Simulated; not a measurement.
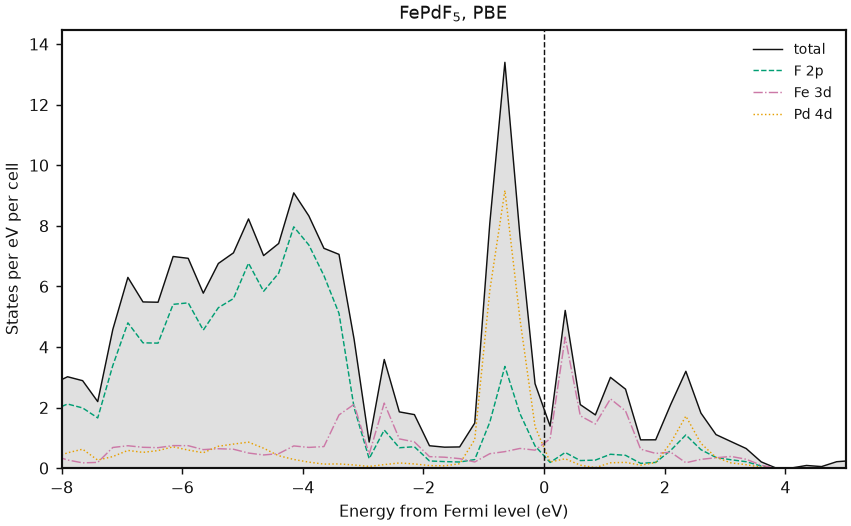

Density of states. Energies are counted from the Fermi level. The partial curves are projected on Löwdin-orthogonalised atomic shells.

The material is FePdF₅, space group P-1 (No. 2), 7 atoms in the cell, a structure borrowed from another compound.

Level of theory: DFT with PBE, PAW plane waves, 4×4×5 k mesh, 420 eV cutoff.

> Metal or insulator, and how many states lie at the Fermi level?

It is a metal. The density of states at the Fermi level isn't well fixed here: it changes fast, and within 0.3 eV it runs from 1.4 to 5.7 per eV and cell.

> Where is the centre of the Fe 3d band?

Over the range shown, the centre of the Fe 3d weight lies 1.8 eV below the Fermi level, and about 60 % of the shell is filled.

> Where is the tallest peak in the window, and which states make it?

The tallest peak in the window is at −0.7 eV; by projected weight it is Pd 4d (70 %) and F 2p (25 %).

The run is magnetic, with a net spin moment of 4.8 μB a cell, so time reversal doesn't pair the spinor levels. The structure was built from a prototype or by substitution, so it need not be a known phase. The atoms aren't at rest in this cell (largest force 2.5 eV/Å), so the relaxed material can differ. The cell is at 16 GPa in this functional.

Time and hardware: the run behind this (7 atoms in its input) took 54 s on 4 threads (processor not recorded). The program was a development build.
